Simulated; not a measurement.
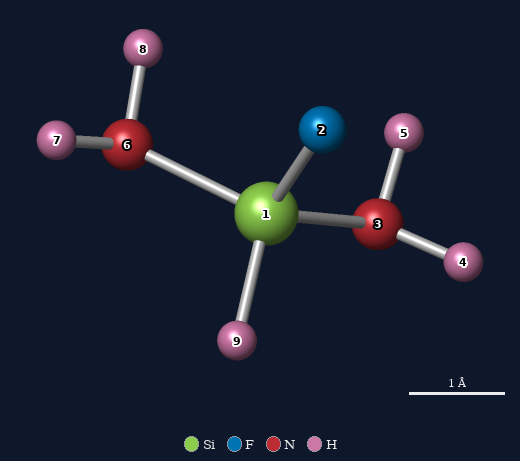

Figure 1. The structure as given in the input (ball-and-stick view, seen at a tilt; atoms are numbered from 1 in the order of the input). Bond lengths as drawn: F–Si 1.64 Å, H–N 1.05 Å, H–Si 1.45 Å and N–Si 1.77 Å.

# Run report: SiN2H5F, molecular dynamics (part 1 of 4)

- system: SiN2H5F
- method: RKS r2SCAN/STO-3G

It belongs to a series of runs on one base structure; here: dynamics from the start. Figures and captions count atoms from 1; the log counts them from 0 in places.

## Input
```yaml
crystal:
  periodic: [false, false, false]
  atoms:
    - { symbol: Si, position_ang: [0.015062, 0.022755, -0.187351] }
    - { symbol: F, position_ang: [0.073231, 0.123637, 1.453073] }
    - { symbol: "N", position_ang: [1.637695, -0.019643, -0.892768] }
    - { symbol: H, position_ang: [2.182717, -0.815614, -0.476508] }
    - { symbol: H, position_ang: [2.185697, 0.825628, -0.59439] }
    - { symbol: "N", position_ang: [-0.815092, 1.414333, -0.898297] }
    - { symbol: H, position_ang: [-1.802133, 1.456154, -0.541485] }
    - { symbol: H, position_ang: [-0.395249, 2.30999, -0.544452] }
    - { symbol: H, position_ang: [-0.692528, -1.187739, -0.556722] }
basis:
  gaussian: { orbitals: STO-3G }
hamiltonian:
  xc: r2scan
md:
  timestep: 1.0
  n_steps: 250
  ensemble: nvt_nose_hoover
  temperature: 1500.0
  initial_velocities: maxwell_boltzmann
  seed: 976699
```

Run as:
```bash
dft run input.yaml --threads 1 --pin off --max-ram 2048MiB --backend cpu --events-out ev --progress --plain --runs-dir out
```

## What the program printed
```
Engine: dft, x86_64-unknown-linux-gnu
Functional definition: r2SCAN
  parameter k0 = 0.174
  parameter k1 = 0.065
  parameter a1 = 4.9479
  exchange = r2scan_x(k0 = k0, k1 = k1, a1 = a1)
  correlation = r2scan_c
405 factors; integrals over basis functions are off by at most 1.1e-5 eV
mean field evaluation 1: about -13480.6265 eV, gradient 3.1e1 eV
mean field evaluation 2: about -13480.1158 eV, gradient 3.5e1 eV
mean field evaluation 4: about -13483.7561 eV, gradient 1.4e0 eV
mean field evaluation 8: about -13483.6988 eV, gradient 2.4e-3 eV
mean field -13483.69877192 eV, -495.5167902887 hartree, gradient 9.7e-6 eV, S^2 0.000000; 0 other end points of the search recorded, 0 dependent functions left out
the calculation of the forces begins
reference -13483.69877730 eV, -495.5167904864 hartree; 21, 21 occupied and 8, 8 virtual orbitals, 405 factors
md step     0: t =     0.00 fs  T =  1500.0 K  F+E_penalty+E_count = -13483.69877192 eV  E_kin = 1.357230 eV  conserved = -13482.34154193 eV  (20 SCF iters)
these checks for a lower state are left out or cut short: starts, cluster_reference, orbital_swaps, neighbouring_geometries, increment
405 factors; integrals over basis functions are off by at most 1.1e-5 eV
mean field evaluation 16: about -13483.6093 eV, gradient 1.2e-1 eV
mean field -13483.60938624 eV, -495.5135054257 hartree, gradient 1.5e-5 eV, S^2 0.000000; 0 other end points of the search recorded, 0 dependent functions left out
the calculation of the forces begins
reference -13483.60939164 eV, -495.5135056239 hartree; 21, 21 occupied and 8, 8 virtual orbitals, 405 factors
md step     1: t =     1.00 fs  T =  1409.4 K  F+E_penalty+E_count = -13483.60938624 eV  E_kin = 1.275271 eV  conserved = -13482.33411668 eV  (24 SCF iters)
[... from here on the SCF iterations and repeated set-up lines of each step are left out, up to the last step ...]
md step     2: t =     2.00 fs  T =  1223.0 K  F+E_penalty+E_count = -13483.43231479 eV  E_kin = 1.106569 eV  conserved = -13482.32576543 eV  (25 SCF iters)
md step     3: t =     3.00 fs  T =  1067.8 K  F+E_penalty+E_count = -13483.29070025 eV  E_kin = 0.966206 eV  conserved = -13482.32456663 eV  (25 SCF iters)
md step     4: t =     4.00 fs  T =   975.5 K  F+E_penalty+E_count = -13483.20959989 eV  E_kin = 0.882619 eV  conserved = -13482.32715277 eV  (25 SCF iters)
md step     5: t =     5.00 fs  T =   911.8 K  F+E_penalty+E_count = -13483.15337176 eV  E_kin = 0.824999 eV  conserved = -13482.32869596 eV  (25 SCF iters)
md step     6: t =     6.00 fs  T =   857.2 K  F+E_penalty+E_count = -13483.10188944 eV  E_kin = 0.775633 eV  conserved = -13482.32678363 eV  (25 SCF iters)
md step     7: t =     7.00 fs  T =   833.7 K  F+E_penalty+E_count = -13483.08052391 eV  E_kin = 0.754360 eV  conserved = -13482.32695189 eV  (25 SCF iters)
md step     8: t =     8.00 fs  T =   828.5 K  F+E_penalty+E_count = -13483.08155672 eV  E_kin = 0.749627 eV  conserved = -13482.33304147 eV  (25 SCF iters)
md step     9: t =     9.00 fs  T =   765.5 K  F+E_penalty+E_count = -13483.02498609 eV  E_kin = 0.692668 eV  conserved = -13482.33380464 eV  (25 SCF iters)
md step    10: t =    10.00 fs  T =   643.8 K  F+E_penalty+E_count = -13482.90644412 eV  E_kin = 0.582514 eV  conserved = -13482.32581118 eV  (25 SCF iters)
md step    11: t =    11.00 fs  T =   574.7 K  F+E_penalty+E_count = -13482.83984230 eV  E_kin = 0.520014 eV  conserved = -13482.32211362 eV  (25 SCF iters)
md step    12: t =    12.00 fs  T =   612.6 K  F+E_penalty+E_count = -13482.87919145 eV  E_kin = 0.554300 eV  conserved = -13482.32763764 eV  (25 SCF iters)
md step    13: t =    13.00 fs  T =   682.1 K  F+E_penalty+E_count = -13482.94639698 eV  E_kin = 0.617173 eV  conserved = -13482.33254281 eV  (26 SCF iters)
md step    14: t =    14.00 fs  T =   705.2 K  F+E_penalty+E_count = -13482.96528030 eV  E_kin = 0.638100 eV  conserved = -13482.33118122 eV  (25 SCF iters)
md step    15: t =    15.00 fs  T =   701.2 K  F+E_penalty+E_count = -13482.95538055 eV  E_kin = 0.634497 eV  conserved = -13482.32564446 eV  (26 SCF iters)
md step    16: t =    16.00 fs  T =   751.2 K  F+E_penalty+E_count = -13482.99828173 eV  E_kin = 0.679733 eV  conserved = -13482.32416679 eV  (22 SCF iters)
md step    17: t =    17.00 fs  T =   870.1 K  F+E_penalty+E_count = -13483.11185626 eV  E_kin = 0.787300 eV  conserved = -13482.33120516 eV  (25 SCF iters)
md step    18: t =    18.00 fs  T =   954.5 K  F+E_penalty+E_count = -13483.19253855 eV  E_kin = 0.863658 eV  conserved = -13482.33675991 eV  (25 SCF iters)
md step    19: t =    19.00 fs  T =   918.8 K  F+E_penalty+E_count = -13483.15522622 eV  E_kin = 0.831357 eV  conserved = -13482.33307676 eV  (25 SCF iters)
md step    20: t =    20.00 fs  T =   805.1 K  F+E_penalty+E_count = -13483.04506002 eV  E_kin = 0.728479 eV  conserved = -13482.32707362 eV  (25 SCF iters)
md step    21: t =    21.00 fs  T =   704.9 K  F+E_penalty+E_count = -13482.95092962 eV  E_kin = 0.637791 eV  conserved = -13482.32482233 eV  (25 SCF iters)
md step    22: t =    22.00 fs  T =   664.8 K  F+E_penalty+E_count = -13482.91343166 eV  E_kin = 0.601514 eV  conserved = -13482.32475018 eV  (25 SCF iters)
md step    23: t =    23.00 fs  T =   687.9 K  F+E_penalty+E_count = -13482.93446067 eV  E_kin = 0.622434 eV  conserved = -13482.32606396 eV  (25 SCF iters)
md step    24: t =    24.00 fs  T =   754.1 K  F+E_penalty+E_count = -13482.99456766 eV  E_kin = 0.682321 eV  conserved = -13482.32764196 eV  (24 SCF iters)
md step    25: t =    25.00 fs  T =   837.1 K  F+E_penalty+E_count = -13483.06968604 eV  E_kin = 0.757415 eV  conserved = -13482.32923969 eV  (25 SCF iters)
md step    26: t =    26.00 fs  T =   901.2 K  F+E_penalty+E_count = -13483.12986743 eV  E_kin = 0.815387 eV  conserved = -13482.33324068 eV  (25 SCF iters)
md step    27: t =    27.00 fs  T =   887.4 K  F+E_penalty+E_count = -13483.11685969 eV  E_kin = 0.802936 eV  conserved = -13482.33459793 eV  (25 SCF iters)
md step    28: t =    28.00 fs  T =   785.9 K  F+E_penalty+E_count = -13483.01657970 eV  E_kin = 0.711057 eV  conserved = -13482.32805392 eV  (25 SCF iters)
md step    29: t =    29.00 fs  T =   689.4 K  F+E_penalty+E_count = -13482.92212574 eV  E_kin = 0.623810 eV  conserved = -13482.32255169 eV  (25 SCF iters)
md step    30: t =    30.00 fs  T =   679.8 K  F+E_penalty+E_count = -13482.91406452 eV  E_kin = 0.615118 eV  conserved = -13482.32483526 eV  (25 SCF iters)
md step    31: t =    31.00 fs  T =   733.5 K  F+E_penalty+E_count = -13482.96521251 eV  E_kin = 0.663704 eV  conserved = -13482.32917948 eV  (25 SCF iters)
md step    32: t =    32.00 fs  T =   788.7 K  F+E_penalty+E_count = -13483.01405368 eV  E_kin = 0.713587 eV  conserved = -13482.33013165 eV  (24 SCF iters)
md step    33: t =    33.00 fs  T =   830.9 K  F+E_penalty+E_count = -13483.04789921 eV  E_kin = 0.751842 eV  conserved = -13482.32791979 eV  (25 SCF iters)
md step    34: t =    34.00 fs  T =   890.5 K  F+E_penalty+E_count = -13483.09869785 eV  E_kin = 0.805730 eV  conserved = -13482.32724274 eV  (22 SCF iters)
md step    35: t =    35.00 fs  T =   969.3 K  F+E_penalty+E_count = -13483.17141638 eV  E_kin = 0.877063 eV  conserved = -13482.33131019 eV  (25 SCF iters)
md step    36: t =    36.00 fs  T =  1005.8 K  F+E_penalty+E_count = -13483.20449199 eV  E_kin = 0.910092 eV  conserved = -13482.33427744 eV  (24 SCF iters)
md step    37: t =    37.00 fs  T =   957.4 K  F+E_penalty+E_count = -13483.15431943 eV  E_kin = 0.866241 eV  conserved = -13482.33092734 eV  (25 SCF iters)
md step    38: t =    38.00 fs  T =   866.3 K  F+E_penalty+E_count = -13483.06501508 eV  E_kin = 0.783844 eV  conserved = -13482.32684900 eV  (25 SCF iters)
md step    39: t =    39.00 fs  T =   795.3 K  F+E_penalty+E_count = -13482.99700172 eV  E_kin = 0.719573 eV  conserved = -13482.32575525 eV  (25 SCF iters)
md step    40: t =    40.00 fs  T =   766.8 K  F+E_penalty+E_count = -13482.96901532 eV  E_kin = 0.693819 eV  conserved = -13482.32608819 eV  (25 SCF iters)
md step    41: t =    41.00 fs  T =   777.8 K  F+E_penalty+E_count = -13482.97601894 eV  E_kin = 0.703730 eV  conserved = -13482.32579352 eV  (24 SCF iters)
md step    42: t =    42.00 fs  T =   831.0 K  F+E_penalty+E_count = -13483.02035728 eV  E_kin = 0.751892 eV  conserved = -13482.32477007 eV  (25 SCF iters)
md step    43: t =    43.00 fs  T =   927.6 K  F+E_penalty+E_count = -13483.10778242 eV  E_kin = 0.839282 eV  conserved = -13482.32794733 eV  (25 SCF iters)
md step    44: t =    44.00 fs  T =  1011.9 K  F+E_penalty+E_count = -13483.18689208 eV  E_kin = 0.915623 eV  conserved = -13482.33426058 eV  (23 SCF iters)
md step    45: t =    45.00 fs  T =  1004.8 K  F+E_penalty+E_count = -13483.17619379 eV  E_kin = 0.909125 eV  conserved = -13482.33381896 eV  (24 SCF iters)
md step    46: t =    46.00 fs  T =   919.1 K  F+E_penalty+E_count = -13483.08935252 eV  E_kin = 0.831639 eV  conserved = -13482.32811920 eV  (24 SCF iters)
md step    47: t =    47.00 fs  T =   846.7 K  F+E_penalty+E_count = -13483.01635928 eV  E_kin = 0.766139 eV  conserved = -13482.32405500 eV  (24 SCF iters)
md step    48: t =    48.00 fs  T =   852.8 K  F+E_penalty+E_count = -13483.01948545 eV  E_kin = 0.771633 eV  conserved = -13482.32506555 eV  (23 SCF iters)
md step    49: t =    49.00 fs  T =   919.7 K  F+E_penalty+E_count = -13483.08076574 eV  E_kin = 0.832190 eV  conserved = -13482.32939452 eV  (22 SCF iters)
md step    50: t =    50.00 fs  T =   983.4 K  F+E_penalty+E_count = -13483.13517956 eV  E_kin = 0.889755 eV  conserved = -13482.33019332 eV  (24 SCF iters)
md step    51: t =    51.00 fs  T =  1028.2 K  F+E_penalty+E_count = -13483.16816337 eV  E_kin = 0.930358 eV  conserved = -13482.32682873 eV  (23 SCF iters)
md step    52: t =    52.00 fs  T =  1081.6 K  F+E_penalty+E_count = -13483.21493766 eV  E_kin = 0.978618 eV  conserved = -13482.32987957 eV  (23 SCF iters)
md step    53: t =    53.00 fs  T =  1098.4 K  F+E_penalty+E_count = -13483.23031179 eV  E_kin = 0.993817 eV  conserved = -13482.33481436 eV  (22 SCF iters)
md step    54: t =    54.00 fs  T =  1016.7 K  F+E_penalty+E_count = -13483.14791830 eV  E_kin = 0.919891 eV  conserved = -13482.33103418 eV  (24 SCF iters)
md step    55: t =    55.00 fs  T =   884.3 K  F+E_penalty+E_count = -13483.01754042 eV  E_kin = 0.800105 eV  conserved = -13482.32472475 eV  (24 SCF iters)
md step    56: t =    56.00 fs  T =   797.0 K  F+E_penalty+E_count = -13482.93252642 eV  E_kin = 0.721126 eV  conserved = -13482.32255302 eV  (24 SCF iters)
md step    57: t =    57.00 fs  T =   792.7 K  F+E_penalty+E_count = -13482.92715555 eV  E_kin = 0.717222 eV  conserved = -13482.32481943 eV  (25 SCF iters)
md step    58: t =    58.00 fs  T =   837.3 K  F+E_penalty+E_count = -13482.96666213 eV  E_kin = 0.757572 eV  conserved = -13482.32788596 eV  (23 SCF iters)
md step    59: t =    59.00 fs  T =   883.1 K  F+E_penalty+E_count = -13483.00353358 eV  E_kin = 0.799013 eV  conserved = -13482.32752603 eV  (23 SCF iters)
md step    60: t =    60.00 fs  T =   927.6 K  F+E_penalty+E_count = -13483.03773943 eV  E_kin = 0.839353 eV  conserved = -13482.32590577 eV  (23 SCF iters)
md step    61: t =    61.00 fs  T =   980.9 K  F+E_penalty+E_count = -13483.08428192 eV  E_kin = 0.887577 eV  conserved = -13482.32906393 eV  (24 SCF iters)
md step    62: t =    62.00 fs  T =  1006.2 K  F+E_penalty+E_count = -13483.10410541 eV  E_kin = 0.910438 eV  conserved = -13482.33114401 eV  (24 SCF iters)
md step    63: t =    63.00 fs  T =   980.9 K  F+E_penalty+E_count = -13483.07397218 eV  E_kin = 0.887531 eV  conserved = -13482.32911203 eV  (25 SCF iters)
md step    64: t =    64.00 fs  T =   935.0 K  F+E_penalty+E_count = -13483.02598157 eV  E_kin = 0.845993 eV  conserved = -13482.32774384 eV  (25 SCF iters)
md step    65: t =    65.00 fs  T =   894.1 K  F+E_penalty+E_count = -13482.98436787 eV  E_kin = 0.809030 eV  conserved = -13482.32802416 eV  (24 SCF iters)
md step    66: t =    66.00 fs  T =   857.2 K  F+E_penalty+E_count = -13482.94587624 eV  E_kin = 0.775569 eV  conserved = -13482.32779459 eV  (24 SCF iters)
md step    67: t =    67.00 fs  T =   829.4 K  F+E_penalty+E_count = -13482.91313794 eV  E_kin = 0.750495 eV  conserved = -13482.32483256 eV  (25 SCF iters)
md step    68: t =    68.00 fs  T =   856.5 K  F+E_penalty+E_count = -13482.92892575 eV  E_kin = 0.775005 eV  conserved = -13482.32089184 eV  (25 SCF iters)
md step    69: t =    69.00 fs  T =   979.1 K  F+E_penalty+E_count = -13483.03931886 eV  E_kin = 0.885954 eV  conserved = -13482.32562849 eV  (25 SCF iters)
md step    70: t =    70.00 fs  T =  1121.3 K  F+E_penalty+E_count = -13483.17124141 eV  E_kin = 1.014541 eV  conserved = -13482.33510147 eV  (25 SCF iters)
md step    71: t =    71.00 fs  T =  1159.5 K  F+E_penalty+E_count = -13483.19767049 eV  E_kin = 1.049112 eV  conserved = -13482.33369500 eV  (25 SCF iters)
md step    72: t =    72.00 fs  T =  1108.3 K  F+E_penalty+E_count = -13483.13793193 eV  E_kin = 1.002790 eV  conserved = -13482.32704013 eV  (22 SCF iters)
md step    73: t =    73.00 fs  T =  1059.9 K  F+E_penalty+E_count = -13483.08720116 eV  E_kin = 0.959002 eV  conserved = -13482.32662897 eV  (24 SCF iters)
md step    74: t =    74.00 fs  T =  1038.1 K  F+E_penalty+E_count = -13483.06166862 eV  E_kin = 0.939283 eV  conserved = -13482.32720535 eV  (24 SCF iters)
md step    75: t =    75.00 fs  T =  1036.3 K  F+E_penalty+E_count = -13483.05182087 eV  E_kin = 0.937641 eV  conserved = -13482.32538889 eV  (24 SCF iters)
md step    76: t =    76.00 fs  T =  1076.0 K  F+E_penalty+E_count = -13483.07849930 eV  E_kin = 0.973586 eV  conserved = -13482.32269995 eV  (24 SCF iters)
md step    77: t =    77.00 fs  T =  1191.8 K  F+E_penalty+E_count = -13483.17596504 eV  E_kin = 1.078330 eV  conserved = -13482.32255500 eV  (25 SCF iters)
md step    78: t =    78.00 fs  T =  1359.6 K  F+E_penalty+E_count = -13483.32936037 eV  E_kin = 1.230180 eV  conserved = -13482.33218465 eV  (25 SCF iters)
md step    79: t =    79.00 fs  T =  1440.3 K  F+E_penalty+E_count = -13483.40049430 eV  E_kin = 1.303226 eV  conserved = -13482.33918458 eV  (24 SCF iters)
md step    80: t =    80.00 fs  T =  1347.6 K  F+E_penalty+E_count = -13483.29991323 eV  E_kin = 1.219291 eV  conserved = -13482.33144039 eV  (22 SCF iters)
md step    81: t =    81.00 fs  T =  1192.3 K  F+E_penalty+E_count = -13483.14234813 eV  E_kin = 1.078777 eV  conserved = -13482.32253324 eV  (23 SCF iters)
md step    82: t =    82.00 fs  T =  1107.3 K  F+E_penalty+E_count = -13483.06063662 eV  E_kin = 1.001932 eV  conserved = -13482.32509041 eV  (24 SCF iters)
md step    83: t =    83.00 fs  T =  1071.8 K  F+E_penalty+E_count = -13483.02649131 eV  E_kin = 0.969775 eV  conserved = -13482.33019558 eV  (23 SCF iters)
md step    84: t =    84.00 fs  T =  1011.3 K  F+E_penalty+E_count = -13482.96318821 eV  E_kin = 0.915009 eV  conserved = -13482.32849804 eV  (23 SCF iters)
md step    85: t =    85.00 fs  T =   945.2 K  F+E_penalty+E_count = -13482.89005407 eV  E_kin = 0.855241 eV  conserved = -13482.32161881 eV  (24 SCF iters)
md step    86: t =    86.00 fs  T =   961.7 K  F+E_penalty+E_count = -13482.89831537 eV  E_kin = 0.870194 eV  conserved = -13482.32131513 eV  (22 SCF iters)
md step    87: t =    87.00 fs  T =  1061.8 K  F+E_penalty+E_count = -13482.98918244 eV  E_kin = 0.960753 eV  conserved = -13482.32846824 eV  (21 SCF iters)
md step    88: t =    88.00 fs  T =  1154.7 K  F+E_penalty+E_count = -13483.06734937 eV  E_kin = 1.044841 eV  conserved = -13482.33010524 eV  (21 SCF iters)
md step    89: t =    89.00 fs  T =  1201.3 K  F+E_penalty+E_count = -13483.10129213 eV  E_kin = 1.086997 eV  conserved = -13482.32997453 eV  (22 SCF iters)
md step    90: t =    90.00 fs  T =  1205.5 K  F+E_penalty+E_count = -13483.09588475 eV  E_kin = 1.090760 eV  conserved = -13482.32910241 eV  (23 SCF iters)
md step    91: t =    91.00 fs  T =  1175.5 K  F+E_penalty+E_count = -13483.06069369 eV  E_kin = 1.063611 eV  conserved = -13482.32930869 eV  (21 SCF iters)
md step    92: t =    92.00 fs  T =  1099.9 K  F+E_penalty+E_count = -13482.98527576 eV  E_kin = 0.995212 eV  conserved = -13482.33021222 eV  (24 SCF iters)
md step    93: t =    93.00 fs  T =   971.8 K  F+E_penalty+E_count = -13482.85691748 eV  E_kin = 0.879291 eV  conserved = -13482.32503179 eV  (24 SCF iters)
md step    94: t =    94.00 fs  T =   864.2 K  F+E_penalty+E_count = -13482.74647477 eV  E_kin = 0.781966 eV  conserved = -13482.31839590 eV  (22 SCF iters)
md step    95: t =    95.00 fs  T =   868.8 K  F+E_penalty+E_count = -13482.74556676 eV  E_kin = 0.786089 eV  conserved = -13482.31954049 eV  (24 SCF iters)
md step    96: t =    96.00 fs  T =   971.2 K  F+E_penalty+E_count = -13482.83855859 eV  E_kin = 0.878795 eV  conserved = -13482.32644084 eV  (23 SCF iters)
md step    97: t =    97.00 fs  T =  1069.4 K  F+E_penalty+E_count = -13482.92494678 eV  E_kin = 0.967626 eV  conserved = -13482.33138492 eV  (23 SCF iters)
md step    98: t =    98.00 fs  T =  1079.5 K  F+E_penalty+E_count = -13482.92674367 eV  E_kin = 0.976708 eV  conserved = -13482.33191832 eV  (24 SCF iters)
md step    99: t =    99.00 fs  T =   995.6 K  F+E_penalty+E_count = -13482.83917994 eV  E_kin = 0.900820 eV  conserved = -13482.32782994 eV  (25 SCF iters)
md step   100: t =   100.00 fs  T =   874.4 K  F+E_penalty+E_count = -13482.72026379 eV  E_kin = 0.791172 eV  conserved = -13482.32543808 eV  (24 SCF iters)
md step   101: t =   101.00 fs  T =   769.5 K  F+E_penalty+E_count = -13482.61519266 eV  E_kin = 0.696281 eV  conserved = -13482.32134709 eV  (25 SCF iters)
md step   102: t =   102.00 fs  T =   744.5 K  F+E_penalty+E_count = -13482.58333313 eV  E_kin = 0.673606 eV  conserved = -13482.31781888 eV  (25 SCF iters)
md step   103: t =   103.00 fs  T =   842.1 K  F+E_penalty+E_count = -13482.66908179 eV  E_kin = 0.761947 eV  conserved = -13482.32120305 eV  (23 SCF iters)
md step   104: t =   104.00 fs  T =  1003.4 K  F+E_penalty+E_count = -13482.81670493 eV  E_kin = 0.907913 eV  conserved = -13482.32985817 eV  (24 SCF iters)
md step   105: t =   105.00 fs  T =  1105.3 K  F+E_penalty+E_count = -13482.90343813 eV  E_kin = 1.000125 eV  conserved = -13482.33240638 eV  (25 SCF iters)
md step   106: t =   106.00 fs  T =  1113.2 K  F+E_penalty+E_count = -13482.89669869 eV  E_kin = 1.007286 eV  conserved = -13482.32696915 eV  (24 SCF iters)
md step   107: t =   107.00 fs  T =  1100.5 K  F+E_penalty+E_count = -13482.87446664 eV  E_kin = 0.995712 eV  conserved = -13482.32476725 eV  (24 SCF iters)
md step   108: t =   108.00 fs  T =  1101.6 K  F+E_penalty+E_count = -13482.87040114 eV  E_kin = 0.996773 eV  conserved = -13482.32806297 eV  (26 SCF iters)
md step   109: t =   109.00 fs  T =  1075.6 K  F+E_penalty+E_count = -13482.83847404 eV  E_kin = 0.973264 eV  conserved = -13482.32797996 eV  (23 SCF iters)
md step   110: t =   110.00 fs  T =  1019.9 K  F+E_penalty+E_count = -13482.77492354 eV  E_kin = 0.922781 eV  conserved = -13482.32294339 eV  (26 SCF iters)
md step   111: t =   111.00 fs  T =  1001.2 K  F+E_penalty+E_count = -13482.74739459 eV  E_kin = 0.905894 eV  conserved = -13482.32005856 eV  (26 SCF iters)
md step   112: t =   112.00 fs  T =  1067.8 K  F+E_penalty+E_count = -13482.80093741 eV  E_kin = 0.966171 eV  conserved = -13482.32127405 eV  (26 SCF iters)
md step   113: t =   113.00 fs  T =  1204.0 K  F+E_penalty+E_count = -13482.91951683 eV  E_kin = 1.089417 eV  conserved = -13482.32533534 eV  (25 SCF iters)
md step   114: t =   114.00 fs  T =  1341.8 K  F+E_penalty+E_count = -13483.03970238 eV  E_kin = 1.214055 eV  conserved = -13482.33063952 eV  (25 SCF iters)
md step   115: t =   115.00 fs  T =  1400.7 K  F+E_penalty+E_count = -13483.08317496 eV  E_kin = 1.267366 eV  conserved = -13482.33126154 eV  (23 SCF iters)
md step   116: t =   116.00 fs  T =  1360.8 K  F+E_penalty+E_count = -13483.03387634 eV  E_kin = 1.231259 eV  conserved = -13482.32854178 eV  (24 SCF iters)
md step   117: t =   117.00 fs  T =  1246.4 K  F+E_penalty+E_count = -13482.92095186 eV  E_kin = 1.127804 eV  conserved = -13482.32890212 eV  (25 SCF iters)
md step   118: t =   118.00 fs  T =  1070.0 K  F+E_penalty+E_count = -13482.74921748 eV  E_kin = 0.968183 eV  conserved = -13482.32548596 eV  (25 SCF iters)
```

Cost: the r2SCAN/STO-3G dynamics run behind this (9 atoms in its input) took 6.6 min of wall time on one thread of AMD EPYC 7R43 (Zen 3), with a peak memory of 0.12 GiB. The host was shared, so the time is rough. The program was a development build.
